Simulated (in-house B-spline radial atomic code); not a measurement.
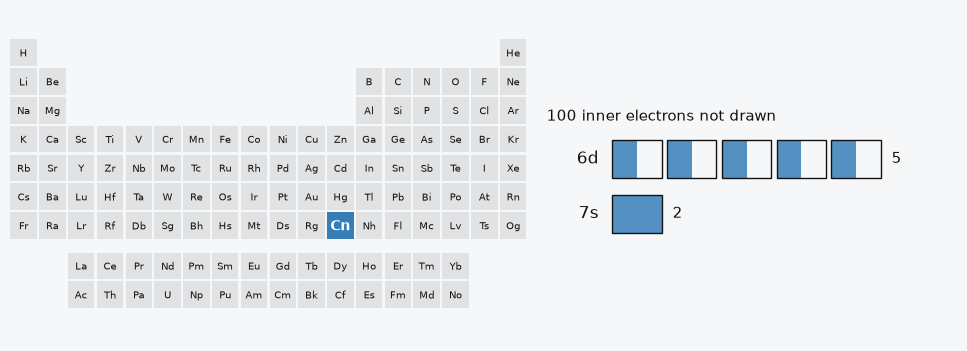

Left, the place of copernicium in the periodic table; right, the outer shells as the input fills them: a box for each of the 2l + 1 orbitals, shaded by the share of the shell that is filled, with the electron count at the right.

RPA and GW calculation for Cn⁵⁺

Cn⁵⁺, configuration [Rn] 5f14 6d5 7s2. Level asked for: RPA, second-order and SOSEX correlation energies and G0W0 (contour deformation) on a scalar-relativistic (spin-free one-electron X2C) mean field, all electrons, B-spline basis (in-house B-spline radial atomic code).

**The input**
```
Z = 112
electrons = 107.0
configuration = [Rn] 5f14 6d5 7s2
hamiltonian = x2c
method = pbeh
lmax = 9
exact_exchange_fraction = 0.5
rms_radius = 6.071585889341805
spin_polarised = True
box_radius = 10.43
intervals = 66
```

Hardware: 1 CPU thread, shared host.

The run was one of a batch that the task file lists, launched with:
```bash
python <driver script> task.json out
```

The program writes its results to a structured record and prints no log; tables and figures of this report are taken from that record.

**What the run reported**

| quantity | value |
| --- | --- |
| outcome | refused by the program |

**What went wrong**

The program refused the input; the driver noted: an empty level lies below or at an occupied one.

Timing: the calculation behind this lasted 0.6 s of wall time on one thread (processor not recorded).
